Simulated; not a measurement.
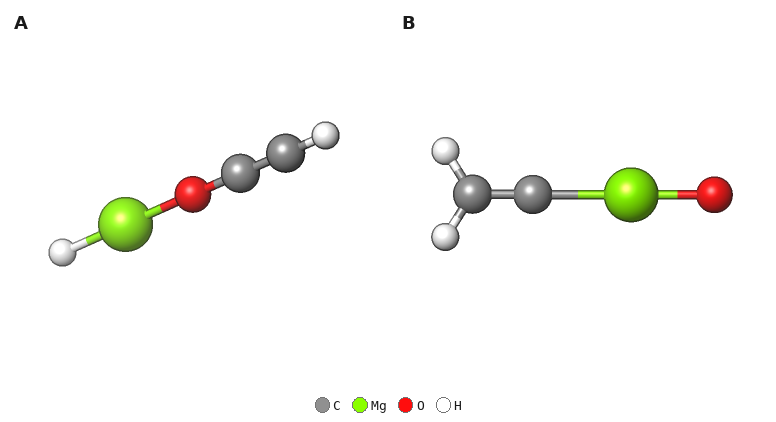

2 stationary structures of one formula. Geometries: PBE0-D4/def2-TZVP. Electronic energies: ωB97M-V/def2-TZVPP, without zero-point energy. No frequency run is at hand to confirm each as a minimum.

Which structure is the most stable?

A is lowest (C∞v); B lies 95.4 kcal/mol above it.

Cost: of two timed runs behind this (wB97M-V/def2-TZVPP; inputs of 6 atoms), the shorter needed 11 s of wall time and the longer 32 s, on 2 threads of Arm Neoverse N1. The hosts were shared with other jobs. The program was a development build.
